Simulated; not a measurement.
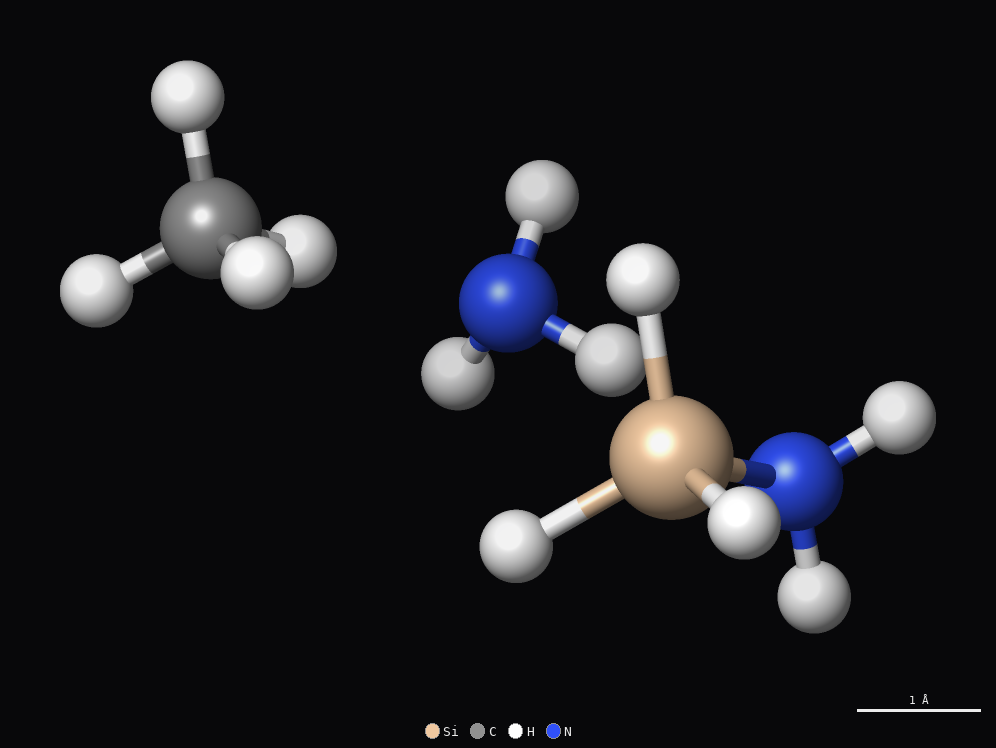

A ball-and-stick model of a molecule. Every bond is drawn as one stick, whatever its order.

The computed geometry is a stationary point of PBE0-D4/def2-TZVP, a saddle point of order 1.

What does the picture show?

Formula CH₁₂N₂Si. Judged by distances it falls into 3 fragments: H5NSi, CH4, NH3. The point group is Cs. Coordination, clear cases only: 1 Si tetrahedral; 1 C tetrahedral; 1 N trigonal pyramidal.

Time and hardware: the PBE0-D4/def2-TZVP run behind this (16 atoms in its input) took 29 s of wall time on 8 threads of Arm Neoverse V2. The host was shared, so the time is rough. The program was a development build.
